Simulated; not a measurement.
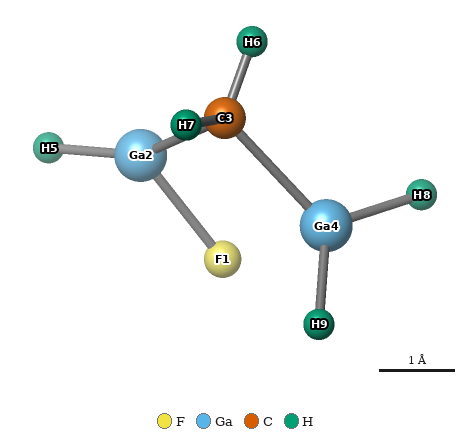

Fig. 1: The input geometry (ball-and-stick view, seen at a tilt; atoms are numbered from 1 in the order of the input). Sticks mark near contacts. Bond lengths as drawn: C–Ga 1.92 to 2.02 Å, C–H 1.09 Å, F–Ga 1.86 Å and Ga–H 1.55 to 1.57 Å.

Run report: CH5FGa2 (charge +1), single-point calculation

- system: CH5FGa2, charge +1, multiplicity 2
- method: UKS revPBE-d3bjatm/aug-cc-pVTZ

The geometry comes from this level: PBE0-D4/def2-TZVP.

The input
```yaml
crystal:
  periodic: [true, true, true]
  atoms:
    - {symbol: F, position_ang: [-1.552736, 0.088296, -0.789882]}
    - {symbol: Ga, position_ang: [0.000355, 1.036506, -1.152867]}
    - {symbol: C, position_ang: [1.014836, 0.188784, 0.244839]}
    - {symbol: Ga, position_ang: [-0.531497, -0.966876, 0.836909]}
    - {symbol: H, position_ang: [-0.230427, 2.007195, -2.338541]}
    - {symbol: H, position_ang: [1.876822, -0.351684, -0.152610]}
    - {symbol: H, position_ang: [1.366517, 0.912111, 0.983928]}
    - {symbol: H, position_ang: [-0.576437, -2.440160, 0.297803]}
    - {symbol: H, position_ang: [-1.367444, -0.474162, 2.070411]}
basis:
  gaussian: {orbitals: aug-cc-pVTZ}
total_charge: 1
magnetization: {spin_polarized: true, initial_magnetization: 1}
hamiltonian: {xc: {name: revPBE}, dispersion: d3bjatm}
scf: {lower_state_search: full}
output: {forces: true}
```

Launch command:
```bash
dft run in.yaml --threads 4 --pin off --events-out ev --progress --plain --max-ram 10444MiB
```

Output
```
Error: YAML parse error: error: line 2 column 3: crystal: missing field `lattice` (a structure is typed as `lattice` and `atoms`, a molecule's as `atoms` in Å alone, or read from a run's directory, `checkpoint`)
 --> <input>:2:3
  |
1 | crystal:
2 |   periodic: [true, true, true]
  |   ^ crystal: missing field `lattice` (a structure is typed as `lattice` and `atoms`, a molecule's as `atoms` in Å alone, or read from a run's directory, `checkpoint`)
3 |   atoms:
4 |     - {symbol: F, position_ang: [-1.552736, 0.088296, -0.789882]}
  |
```

Outcome

```tsv
quantity	value
outcome	refused by the program
hardware	4 threads of Arm Neoverse V1, 23 GiB of memory available, shared host
```

The input was spoiled on purpose: periodic. The program refused the input: “YAML parse error: error: line 2 column 3: crystal: missing field `lattice` (a structure is typed as `lattice` and `atoms`, a molecule's as `atoms` in Å alone, or read from a run's directory, `checkpoint`) --> <input>:2:3 | 1 | crystal: 2 | periodic: [true, true, true] | ^ crystal: missing field `lattice` (a structure …”

The run behind this (9 atoms in its input) lasted 0.05 s of wall time on 4 threads of Arm Neoverse V1. The machine was shared with other jobs. The program was a development build.
